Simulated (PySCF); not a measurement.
C$_{3}$H$_{8}$F$_{4}$Si$_{2}$ (SMILES C[C@H]([SiH2]F)[SiH2]C(F)(F)F)

```json
{"atom": "C", "x (Å)": "-1.5212", "y (Å)": "-1.5180", "z (Å)": "-0.0228"}
{"atom": "C", "x (Å)": "-0.5621", "y (Å)": "-0.3859", "z (Å)": "0.3670"}
{"atom": "Si", "x (Å)": "-1.3940", "y (Å)": "1.3190", "z (Å)": "0.0976"}
{"atom": "F", "x (Å)": "-1.6877", "y (Å)": "1.3981", "z (Å)": "-1.4848"}
{"atom": "Si", "x (Å)": "1.0875", "y (Å)": "-0.5750", "z (Å)": "-0.5496"}
{"atom": "C", "x (Å)": "2.2962", "y (Å)": "0.7262", "z (Å)": "0.2517"}
{"atom": "F", "x (Å)": "3.5926", "y (Å)": "0.4027", "z (Å)": "0.0821"}
{"atom": "F", "x (Å)": "2.1532", "y (Å)": "1.9663", "z (Å)": "-0.2603"}
{"atom": "F", "x (Å)": "2.1183", "y (Å)": "0.8592", "z (Å)": "1.5858"}
{"atom": "H", "x (Å)": "-2.4399", "y (Å)": "-1.4661", "z (Å)": "0.5584"}
{"atom": "H", "x (Å)": "-1.0684", "y (Å)": "-2.4927", "z (Å)": "0.1479"}
{"atom": "H", "x (Å)": "-1.7833", "y (Å)": "-1.4500", "z (Å)": "-1.0758"}
{"atom": "H", "x (Å)": "-0.3540", "y (Å)": "-0.4753", "z (Å)": "1.4392"}
{"atom": "H", "x (Å)": "-2.7109", "y (Å)": "1.3523", "z (Å)": "0.7190"}
{"atom": "H", "x (Å)": "-0.5433", "y (Å)": "2.4508", "z (Å)": "0.4070"}
{"atom": "H", "x (Å)": "1.7431", "y (Å)": "-1.8618", "z (Å)": "-0.3013"}
{"atom": "H", "x (Å)": "1.0670", "y (Å)": "-0.2380", "z (Å)": "-1.9710"}
```

Geometry: GFN2-xTB.

Method: PBE0/pcSseg-1, SCF density, gas phase, non-relativistic (PySCF).

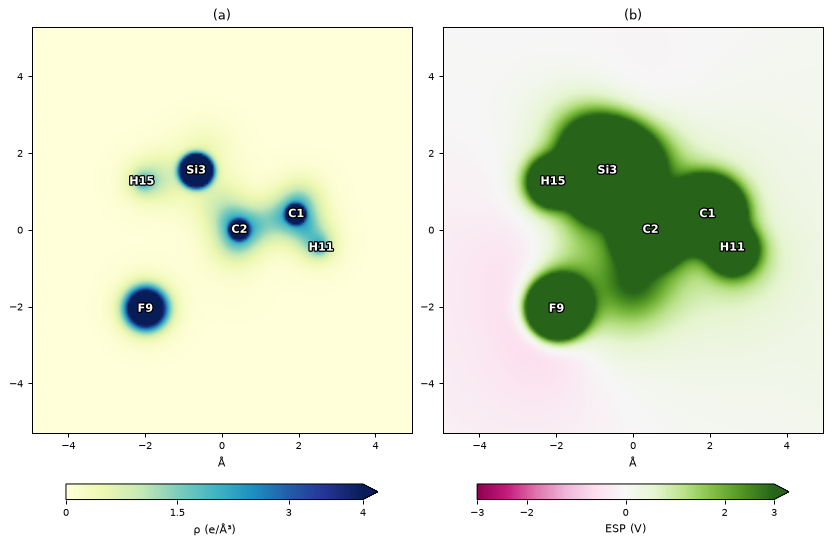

Figure 1. (a) total electron density; (b) molecular electrostatic potential on the plane of atoms C2, C1 and H11.

Q: What do the fields say about this system?

A:
- The section cuts through C, Si, F and H sites.
- C–C (1.53 Å): ρ is about 1.6 e/Å³ halfway.
- C–Si (1.92 Å): the density is about 0.9 e/Å³ at the midpoint.
- C–H (1.09 Å): the density is about 2 e/Å³ at the midpoint.
- Si–H (1.45 Å): the density is about 0.86 e/Å³ at the midpoint.
- In this plane, outside the dense part of the molecule, the potential is most negative (−0.6 V) near F9.

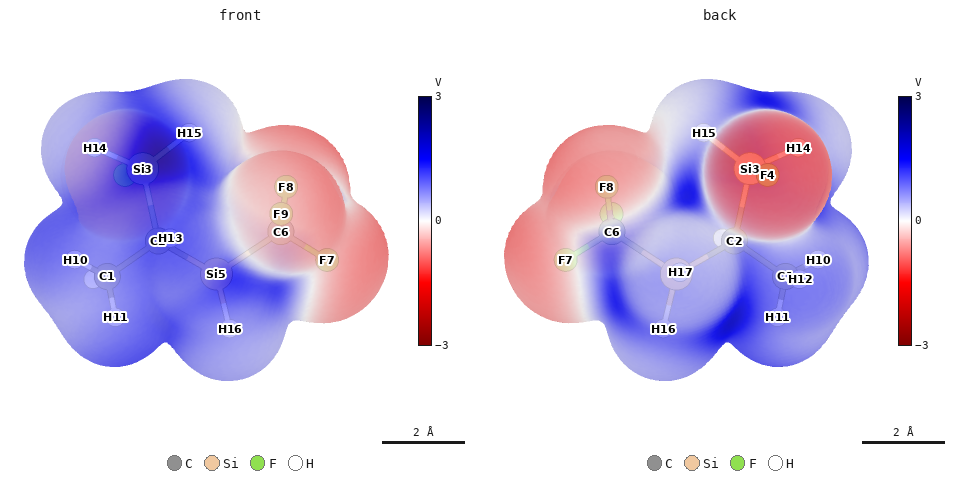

Figure 2. The electrostatic potential painted on the density surface at 0.002 e/bohr³, seen from the front and from behind; the colour scale runs from red (negative) to blue (positive).

Q: Where is the surface potential most negative and most positive?

A: The most negative region (about −1.0 V) lies over F4, the most positive (about +1.9 V) over Si3 and Si5.

Q: How polar is the molecule by this calculation?

A: Its dipole moment is 2.90 D.

Time and hardware: the PBE0/pcSseg-1 NMR shielding run behind this (17 atoms in its input) needed 48 s (wall time) on one thread of Arm Neoverse V1, with a peak memory of 0.93 GiB. The host was shared with other jobs, which can slow a run.
